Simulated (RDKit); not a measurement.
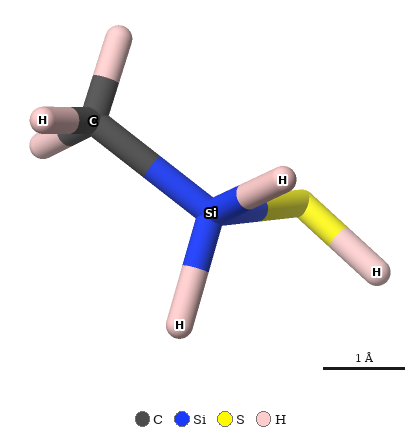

Fig. 1: The starting structure (stick view, seen at an oblique angle). Bond lengths as drawn: C–H 1.09 Å, C–Si 1.89 Å, H–S 1.32 Å, H–Si 1.46 Å and S–Si 2.16 Å.

# Geometry relaxation of CH$_{6}$SSi

- system: CH$_{6}$SSi, SMILES C[SiH2]S
- method: MMFF94 (RDKit 2026.09.1)

The geometry comes from this level: GFN2-xTB.

The input (job.py)
```python
# MMFF94 minimise with RDKit
import json
import numpy as np
from rdkit import Chem
from rdkit.Chem import AllChem

molecule = Chem.MolFromMolFile("mol.sdf", removeHs=False)
symbols = [a.GetSymbol() for a in molecule.GetAtoms()]
start = molecule.GetConformer().GetPositions().copy()

props = AllChem.MMFFGetMoleculeProperties(molecule, mmffVariant="MMFF94")
ff = AllChem.MMFFGetMoleculeForceField(molecule, props)
e0 = ff.CalcEnergy()
print(f"start   E = {e0:.5f} kcal/mol")
path, flag, n = [], 1, 0
while flag and n < 2000:
    flag = ff.Minimize(maxIts=20, forceTol=0.0001)
    n += 20
    path.append((n, ff.CalcEnergy(), molecule.GetConformer().GetPositions().tolist()))
    print(f"{n:5d}   E = {path[-1][1]:.5f} kcal/mol")
print("converged" if flag == 0 else "iteration limit reached")
final = molecule.GetConformer().GetPositions()
for a, p in zip(symbols, final):
    print(f"{a:<2} {p[0]:11.5f} {p[1]:11.5f} {p[2]:11.5f}")
print(f"energy gained {e0 - path[-1][1]:.4f} kcal/mol")
json.dump(dict(symbols=symbols, start=start.tolist(), start_energy=e0, energy=path[-1][1], final=final.tolist(), path=path, success=flag == 0), open("results.json", "w"))
```

File mol.sdf
```

     RDKit          3D

  9  8  0  0  0  0  0  0  0  0999 V2000
   -0.7200    0.8139   -0.8083 C   0  0  0  0  0  0  0  0  0  0  0  0
    0.5001   -0.4020   -0.0359 Si  0  0  0  0  0  4  0  0  0  0  0  0
   -0.0417   -0.5439    2.0474 S   0  0  0  0  0  0  0  0  0  0  0  0
   -1.7446    0.4698   -0.6945 H   0  0  0  0  0  0  0  0  0  0  0  0
   -0.5237    0.9364   -1.8690 H   0  0  0  0  0  0  0  0  0  0  0  0
   -0.6494    1.7920   -0.3398 H   0  0  0  0  0  0  0  0  0  0  0  0
    1.8794    0.0752   -0.0905 H   0  0  0  0  0  0  0  0  0  0  0  0
    0.3898   -1.7450   -0.5999 H   0  0  0  0  0  0  0  0  0  0  0  0
    0.9103   -1.3964    2.3904 H   0  0  0  0  0  0  0  0  0  0  0  0
  2  1  1  0
  3  2  1  0
  4  1  1  0
  5  1  1  0
  6  1  1  0
  7  2  1  0
  8  2  1  0
  9  3  1  0
M  END
$$$$
```

Launch command:
```bash
python job.py
```

What the program printed
```
start   E = -5.65744 kcal/mol
   20   E = -6.55566 kcal/mol
   40   E = -6.55573 kcal/mol
   60   E = -6.55573 kcal/mol
converged
C     -0.70843     0.80307    -0.80401
Si     0.45703    -0.37496    -0.00096
S     -0.02767    -0.54989     2.07959
H     -1.74498     0.46190    -0.71923
H     -0.48458     0.91271    -1.86974
H     -0.64809     1.79782    -0.35139
H      1.85826     0.09990    -0.10912
H      0.36101    -1.72366    -0.61125
H      0.93767    -1.42689     2.38601
energy gained 0.8983 kcal/mol
```

Trajectory as extended XYZ (Å, eV, eV/Å), 3 frames, from step=20 to step=60
```
9
Properties=species:S:1:pos:R:3 step=20 energy=-0.28428
C    -0.7085    0.8030   -0.8040
Si    0.4570   -0.3752   -0.0012
S    -0.0284   -0.5508    2.0791
H    -1.7452    0.4627   -0.7183
H    -0.4851    0.9121   -1.8699
H    -0.6476    1.7981   -0.3520
H     1.8583    0.0999   -0.1084
H     0.3615   -1.7235   -0.6116
H     0.9381   -1.4263    2.3862
9
Properties=species:S:1:pos:R:3 step=40 energy=-0.28428
C    -0.7084    0.8031   -0.8040
Si    0.4570   -0.3750   -0.0009
S    -0.0277   -0.5500    2.0796
H    -1.7450    0.4619   -0.7192
H    -0.4846    0.9126   -1.8698
H    -0.6480    1.7978   -0.3514
H     1.8582    0.0999   -0.1091
H     0.3610   -1.7236   -0.6113
H     0.9377   -1.4269    2.3860
9
Properties=species:S:1:pos:R:3 step=60 energy=-0.28428
C    -0.7084    0.8031   -0.8040
Si    0.4570   -0.3750   -0.0010
S    -0.0277   -0.5499    2.0796
H    -1.7450    0.4619   -0.7192
H    -0.4846    0.9127   -1.8697
H    -0.6481    1.7978   -0.3514
H     1.8583    0.0999   -0.1091
H     0.3610   -1.7237   -0.6112
H     0.9377   -1.4269    2.3860
```

Key numbers

- outcome: converged
- total energy: −0.010447 hartree
- hardware: 1 thread of Arm Neoverse V1, 24 GiB of memory available, shared host
- peak memory: 0.073 GiB

Time and hardware: the RDKit run behind this (9 atoms in its input) needed 0.2 s on one thread of Arm Neoverse V1. The machine was shared, so the time is rough.
